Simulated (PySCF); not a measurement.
# One shape, several levels: CH2Br2 (dibromomethane)

We compute a comparison of 5 runs (B3LYP/pcseg-1, wB97X/pcseg-1, PBE0/def2-SVP, TPSSh/def2-SVPD, B2PLYP/cc-pVTZ) of CH2Br2 (dibromomethane). The job is set up through a Python script.

The results are computed with PySCF 2.14.0.

### 1 The molecule

CH2Br2: 5 atoms, total charge 0, spin state singlet. SMILES: `BrCBr`. Geometry: relaxed at PBE0-D4/def2-TZVP.

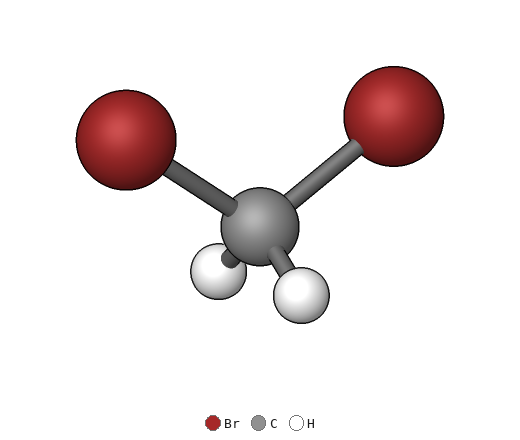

The structure, seen from a chosen angle (bromine red, carbon grey, hydrogen white).

### 2 Energy and forces at B3LYP/pcseg-1 (run 1)

Input file mol.xyz:

```xyz
5

Br    -0.582370    -0.873340     1.500320
C     -0.105050     0.124070    -0.071970
Br     1.613500    -0.344140    -0.794330
H     -0.075830     1.173320     0.198040
H     -0.850250    -0.079900    -0.832070
```

Input file calc.py:

```python
from pyscf import gto, dft

mol = gto.M(
    atom='mol.xyz',
    verbose=4,
    max_memory=1860,
    spin=0,
    basis='pcseg-1',
)

calc0 = dft.RKS(mol)
calc0.xc = 'b3lyp'
calc0.grids.level = 5
calc0.conv_tol = 1e-10
calc0.kernel()
if not calc0.converged:
    calc0 = calc0.newton().run(calc0.mo_coeff, calc0.mo_occ)

e_tot = calc0.e_tot
print(f'total energy: {e_tot:.8f} hartree')
grad = calc0.nuc_grad_method().kernel()
dip = calc0.dip_moment()
pop, q = calc0.mulliken_pop()
```

Launch:

```bash
$ OMP_NUM_THREADS=1 python calc.py
```

The program printed:

```text
PySCF version 2.14.0

[... 71 lines left out ...]
converged SCF energy = -5187.07377994378
total energy: -5187.07377994 hartree
[... 12 lines left out ...]
Dipole moment(X, Y, Z, Debye): -0.88710,  1.04769, -0.60770
[... 84 lines left out ...]
charge of    4H =      0.16361
```

Run time: 32 s. Hardware: 1 thread of Arm Neoverse V2, shared host; peak memory 0.76 GiB.

### 3 Energy and forces at wB97X/pcseg-1 (run 2)

Input file geometry.xyz:

```xyz
5

Br    -0.582370    -0.873340     1.500320
C     -0.105050     0.124070    -0.071970
Br     1.613500    -0.344140    -0.794330
H     -0.075830     1.173320     0.198040
H     -0.850250    -0.079900    -0.832070
```

Input file job.py:

```python
# BrCBr
from pyscf import gto, dft

mol = gto.M(
    atom='geometry.xyz',
    charge=0,
    spin=0,
    verbose=3,
    max_memory=1860,
    basis='pcseg-1',
)

myscf = dft.RKS(mol, xc='wb97x')
myscf.conv_tol = 1e-10
myscf.grids.level = 5
myscf.kernel()
if not myscf.converged:
    myscf = myscf.newton().run(myscf.mo_coeff, myscf.mo_occ)

etot = myscf.e_tot
print('E = %.10f Eh' % etot)
grad = myscf.nuc_grad_method().kernel()
myscf.analyze()
```

Launch:

```bash
$ OMP_NUM_THREADS=1 python job.py
```

The program printed:

```text
converged SCF energy = -5187.05851077151
[... 22 lines left out ...]
MO #13  energy= -8.78131736509287  occ= 2
[... 12 lines left out ...]
MO #26  energy= -2.75241211977867  occ= 2
[... 12 lines left out ...]
MO #39  energy= -0.385122437468392 occ= 2
[... 12 lines left out ...]
MO #52  energy= 0.574275215438734  occ= 0
[... 12 lines left out ...]
MO #65  energy= 0.984736111692257  occ= 0
[... 12 lines left out ...]
MO #78  energy= 3.28018340493068   occ= 0
[... 6 lines left out ...]
Dipole moment(X, Y, Z, Debye): -0.92347,  1.09060, -0.63257
```

Run time: 66 s. Hardware: 1 thread of Arm Neoverse V2, shared host; peak memory 0.76 GiB.

Run 3 isn't shown in full; the table further down has it.

### 4 Energy and forces at TPSSh/def2-SVPD (run 4)

Input file run.py:

```python
from pyscf import gto, dft

system = gto.M(
    atom='''
Br  -0.582370  -0.873340   1.500320
C   -0.105050   0.124070  -0.071970
Br   1.613500  -0.344140  -0.794330
H   -0.075830   1.173320   0.198040
H   -0.850250  -0.079900  -0.832070
''',
    basis='def2-svpd',
    verbose=4,
    max_memory=1860,
)

mf = dft.RKS(system)
mf.xc = 'tpssh'
mf.grids.level = 5
mf.conv_tol = 1e-10
mf.kernel()
if not mf.converged:
    mf = mf.newton().run(mf.mo_coeff, mf.mo_occ)

etot = mf.e_tot
print('E(%s) = %.9f' % ('TPSSH', etot))
grad = mf.nuc_grad_method().kernel()
dip = mf.dip_moment()
pop, q = mf.mulliken_pop()
```

Launch:

```bash
$ OMP_NUM_THREADS=1 python run.py
```

The program printed:

```text
PySCF version 2.14.0

[... 72 lines left out ...]
converged SCF energy = -5186.80948411331
[... 13 lines left out ...]
Dipole moment(X, Y, Z, Debye): -0.86174,  1.01776, -0.59036
[... 124 lines left out ...]
charge of    4H =      0.17517
```

It took 65 s on 1 thread of Arm Neoverse V2, shared host; peak memory 1.2 GiB.

### 5 The energy at B2PLYP/cc-pVTZ (run 5)

Input file job.py:

```python
from pyscf import gto, dft, mp

mol = gto.M(
    atom='''
Br    -0.582370    -0.873340     1.500320
C     -0.105050     0.124070    -0.071970
Br     1.613500    -0.344140    -0.794330
H     -0.075830     1.173320     0.198040
H     -0.850250    -0.079900    -0.832070
''',
    verbose=3,
    spin=0,
    basis='cc-pvtz',
    max_memory=1860,
)

myscf = dft.RKS(mol)
myscf.xc = '0.53*HF + 0.47*B88, 0.73*LYP'
myscf.conv_tol = 1e-10
myscf.grids.level = 5
myscf.kernel()
if not myscf.converged:
    myscf = myscf.newton().run(myscf.mo_coeff, myscf.mo_occ)

pt = mp.MP2(myscf, frozen=19).run()
e_final = myscf.e_tot + 0.27 * pt.e_corr
print('PT2 part  %.8f' % (0.27 * pt.e_corr))
print('E = %.10f Eh' % e_final)
dip = myscf.dip_moment()
pop, q = myscf.mulliken_pop()
```

Launch:

```bash
$ OMP_NUM_THREADS=1 python job.py
```

The program printed:

```text
converged SCF energy = -5186.68445098375
[... 4 lines left out ...]
Dipole moment(X, Y, Z, Debye): -0.93781,  1.10756, -0.64242
[... 150 lines left out ...]
charge of    4H =      0.14645
```

Run time: 49 s. Hardware: 1 thread of Arm Neoverse V2, shared host; peak memory 0.95 GiB.

### 6 Overview of the runs

| run | level | task | frozen core orbitals | energy (Eh) | dipole moment (D) | HOMO energy (eV) | LUMO energy (eV) | wall time |
| --- | --- | --- | --- | --- | --- | --- | --- | --- |
| 1 | B3LYP/pcseg-1 | gradient | – | -5187.073780 | 1.50 | -7.82 | -1.11 | 32 s |
| 2 | wB97X/pcseg-1 | gradient | – | -5187.058511 | 1.56 | -10.48 | 1.35 | 66 s |
| 3 | PBE0/def2-SVP | gradient | – | -5186.315236 | 1.48 | -8.03 | -0.70 | 21 s |
| 4 | TPSSh/def2-SVPD | gradient | – | -5186.809484 | 1.46 | -7.58 | -1.62 | 65 s |
| 5 | B2PLYP/cc-pVTZ | energy | 19 | -5186.888812 | 1.59 | -9.21 | 0.32 | 49 s |

### 7 What came out

```
                                  quantity           value
                       run 5: total energy  -5186.88881 Eh
           run 5: dipole moment (SCF part)          1.59 D
  run 5: HOMO energy (SCF part's orbitals)        -9.21 eV
  run 5: LUMO energy (SCF part's orbitals)         0.32 eV
run 5: HOMO–LUMO gap (SCF part's orbitals)         9.52 eV
```

What this shows: The dipole moment (its size) runs from 1.46 D (TPSSh/def2-SVPD) to 1.59 D (B2PLYP/cc-pVTZ). The two ends differ in method and basis. A double hybrid's value is that of its SCF part. The HOMO–LUMO gap runs from 5.96 eV (TPSSh/def2-SVPD) to 11.83 eV (wB97X/pcseg-1). Totals of different functionals can't be ranked against each other. All runs together took 3.9 min, the longest 66 s.
